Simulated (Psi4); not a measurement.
**C3H6O (SMILES CCC=O): r2SCAN/cc-pVDZ**

What is the vertical ionisation energy of C3H6O at r2SCAN/cc-pVDZ? 

The calculation is run with Psi4 1.11.

4 further runs of the same task are left out: 4 set aside as unsound or not needed. Runs told in other sessions of the task aren't counted.

### Step 1. Starting point

The species is C3H6O (10 atoms), meant as a singlet with charge 0. As SMILES, `CCC=O`. The coordinates come from a PBE0-D4/def2-TZVP relaxation. This is one conformer, not always the lowest.

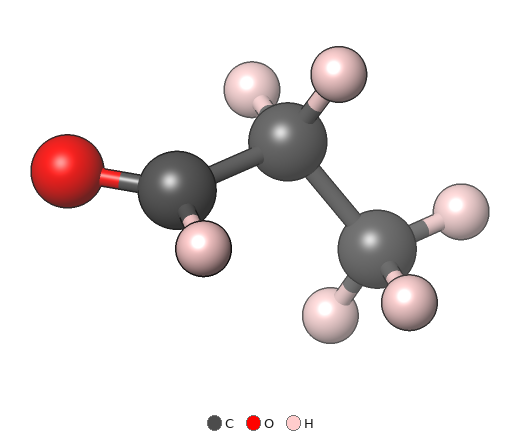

Viewed from a chosen angle; carbon dark grey, oxygen red, hydrogen pink.

### Step 2. A single-point energy at r2SCAN/cc-pVDZ

Input file c3h6o.xyz:

```xyz
10
C3H6O
C     -0.707700     0.551310     0.734520
C      0.009990    -0.611320     0.059310
C      0.904630    -0.138160    -1.046290
O      0.876860    -0.536860    -2.177460
H     -1.291210     0.203260     1.587990
H      0.002580     1.297550     1.100060
H     -1.389300     1.048470     0.041120
H     -0.687970    -1.346680    -0.344940
H      0.650120    -1.119310     0.792320
H      1.632020     0.651720    -0.746620
```

Input file calc.py:

```python
import psi4

psi4.set_memory(2200000000)
psi4.set_num_threads(1)
psi4.core.set_output_file('c3h6o.out', False)

with open('c3h6o.xyz') as f:
    atoms = ''.join(f.readlines()[2:])
molecule = psi4.geometry('0 1\n' + atoms + 'symmetry c1')

psi4.set_options({
    'basis': 'cc-pVDZ',
    'puream': True,
    'e_convergence': 1e-09,
    'd_convergence': 1e-08,
    'scf_type': 'pk',
    'dft_radial_points': 99,
    'dft_spherical_points': 590,
})

e = psi4.energy('r2scan', molecule=molecule)
print(f'r2scan energy: {e:.10f} Eh')
```

Run with:

```console
python calc.py
```

c3h6o.out:

```text
[...]
  Running in c1 symmetry.
[...]
  Nuclear repulsion =  117.065189229415580
[...]
  Multiplicity = 1
[...]
  Nalpha       = 16
  Nbeta        = 16
[...]
    Number of basis functions: 86
[...]
   @RKS iter   1:  -192.70341767112728   -2.21110e-01   9.31482e-03 ADIIS/DIIS
[...]
   @RKS iter  12:  -193.03832233447355   -3.15481e-12   5.77251e-09 DIIS
[...]
    Orbital Energies [Eh]
    ---------------------
    Doubly Occupied:
       1A    -18.962713     2A    -10.132378     3A    -10.058567
       4A    -10.055898     5A     -1.014479     6A     -0.760885
       7A     -0.630281     8A     -0.541214     9A     -0.449332
      10A     -0.418571    11A     -0.408745    12A     -0.376401
      13A     -0.351997    14A     -0.337757    15A     -0.323757
      16A     -0.213756
[...]
  @RKS Final Energy:  -193.03832233447355
   => Energetics <=
    Nuclear Repulsion Energy =            117.0651892294155800
    One-Electron Energy =                -492.5233389188969682
    Two-Electron Energy =                 209.4177240074814677
    DFT Exchange-Correlation Energy =     -26.9978966524736350
    Empirical Dispersion Energy =           0.0000000000000000
    VV10 Nonlocal Energy =                  0.0000000000000000
    Total Energy =                       -193.0383223344735484
[...]
 Multipole Moments:
 ------------------------------------------------------------------------------------
     Multipole            Electronic (a.u.)      Nuclear  (a.u.)        Total (a.u.)
 ------------------------------------------------------------------------------------
 L = 1.  Multiply by 2.5417464519 to convert [e a0] to [Debye]
 Dipole X            :          2.3321793           -2.5070238           -0.1748445
 Dipole Y            :         -1.4626453            1.6781504            0.2155052
 Dipole Z            :         -4.7030576            5.7019144            0.9988568
 Magnitude           :                                                    1.0366908
[...]
```

On the terminal:

```text
r2scan energy: -193.0383223345 Eh
```

Wall time 41 s (1 thread of AMD EPYC 9R45 (Zen 5), shared host); peak memory 1.4 GiB.

### Step 3. The doublet cation: energy and forces at U-r2SCAN/cc-pVDZ

Input file calc.py:

```python
import psi4

psi4.set_memory('2200 MB')
psi4.set_num_threads(1)
psi4.core.set_output_file('output.dat', False)

geom = psi4.geometry("""
1 2
C     -0.707700     0.551310     0.734520
C      0.009990    -0.611320     0.059310
C      0.904630    -0.138160    -1.046290
O      0.876860    -0.536860    -2.177460
H     -1.291210     0.203260     1.587990
H      0.002580     1.297550     1.100060
H     -1.389300     1.048470     0.041120
H     -0.687970    -1.346680    -0.344940
H      0.650120    -1.119310     0.792320
H      1.632020     0.651720    -0.746620
symmetry c1
""")

options = {'basis': 'cc-pVDZ', 'reference': 'uks', 'puream': True, 'e_convergence': 1e-09, 'd_convergence': 1e-08, 'scf_type': 'pk', 'dft_radial_points': 99, 'dft_spherical_points': 590, 'maxiter': 100}
psi4.set_options(options)

energy_value, wavefunction = psi4.gradient("r2scan", return_wfn=True)
psi4.oeprop(wavefunction, "MAYER_INDICES", "LOWDIN_CHARGES", "MULLIKEN_CHARGES", title="R2SCAN")
print('gradient / Eh bohr^-1')
print(energy_value.np.round(6))
print(f'energy = {wavefunction.energy():.10f} Eh')
```

Run with:

```console
python calc.py
```

output.dat, cut to the lines that bear on the results:

```text
[...]
  Running in c1 symmetry.
[...]
  Nuclear repulsion =  117.065189229415580
[...]
  Multiplicity = 2
[...]
  Nalpha       = 16
  Nbeta        = 15
[...]
    Number of basis functions: 86
[...]
   @UKS iter   1:  -192.44171968368670    4.05877e-02   7.78815e-03 ADIIS/DIIS
[...]
   @UKS iter  15:  -192.68769863267141   -6.50857e-12   8.65992e-09 DIIS
[...]
   @S^2 Observed:                7.577284571E-01
[...]
  @UKS Final Energy:  -192.68769863267141
   => Energetics <=
    Nuclear Repulsion Energy =            117.0651892294155800
    One-Electron Energy =                -483.7666307446705218
    Two-Electron Energy =                 200.6359843292240726
    DFT Exchange-Correlation Energy =     -26.6222414466405297
    Empirical Dispersion Energy =           0.0000000000000000
    VV10 Nonlocal Energy =                  0.0000000000000000
    Total Energy =                       -192.6876986326714132
  UHF NO Occupations:
  HONO-2 :   14  A 1.9986844
  HONO-1 :   15  A 1.9983934
[...]
 Multipole Moments:
[...]
  -Total Gradient:
     Atom            X                  Y                   Z
    ------   -----------------  -----------------  -----------------
       1       -0.010611717541    -0.012102620152     0.012375620513
       2        0.024966330008     0.007484012529    -0.013525767058
       3       -0.006137419906    -0.000889553750     0.000706024605
       4        0.000294076773    -0.001128809738    -0.001560520022
       5        0.003868618906     0.009106773918    -0.004702086763
       6       -0.002826303986    -0.003419697848    -0.003538478819
       7        0.005779168509    -0.001908007374     0.002040555733
       8        0.002260029683     0.004691166316     0.004306821322
       9       -0.011918706889     0.002204325999     0.000281169020
      10       -0.005676659313    -0.004049639660     0.003601852210
[...]
  Mulliken Charges: (a.u.)
[...]
```

On the terminal:

```text
gradient / Eh bohr^-1
[[-0.010612 -0.012103  0.012376]
 [ 0.024966  0.007484 -0.013526]
 [-0.006137 -0.00089   0.000706]
 [ 0.000294 -0.001129 -0.001561]
 [ 0.003869  0.009107 -0.004702]
 [-0.002826 -0.00342  -0.003538]
 [ 0.005779 -0.001908  0.002041]
 [ 0.00226   0.004691  0.004307]
 [-0.011919  0.002204  0.000281]
 [-0.005677 -0.00405   0.003602]]
energy = -192.6876986327 Eh
```

Wall time 83 s (1 thread of AMD EPYC 9R45 (Zen 5), shared host); peak memory 1.4 GiB.

### Step 4. Summary of results

Level: r2SCAN/cc-pVDZ.

| quantity | value |
| --- | --- |
| singlet C3H6O: total energy | -193.03832 Eh |
| singlet C3H6O: dipole moment | 2.64 D |
| singlet C3H6O: HOMO energy | -5.82 eV |
| singlet C3H6O: LUMO energy | -1.36 eV |
| singlet C3H6O: HOMO–LUMO gap | 4.46 eV |
| doublet cation: total energy | -192.68770 Eh |
| doublet cation: HOMO energy (highest over α and β) | -14.69 eV |
| doublet cation: LUMO energy (lowest over α and β) | -13.06 eV |
| doublet cation: ⟨S²⟩ | 0.758 |
| doublet cation: largest force on an atom | 1.510 eV/Å |
| vertical ionisation energy (to the doublet cation) | 9.541 eV |

In words: Removing an electron at fixed nuclei costs 9.54 eV (220 kcal/mol). −ε(HOMO) before ionisation, 5.82 eV, is 3.72 eV below this ionisation energy. Mulliken charges (doublet cation) run from -0.12 on C2 to +0.24 on C3; they depend strongly on the basis.
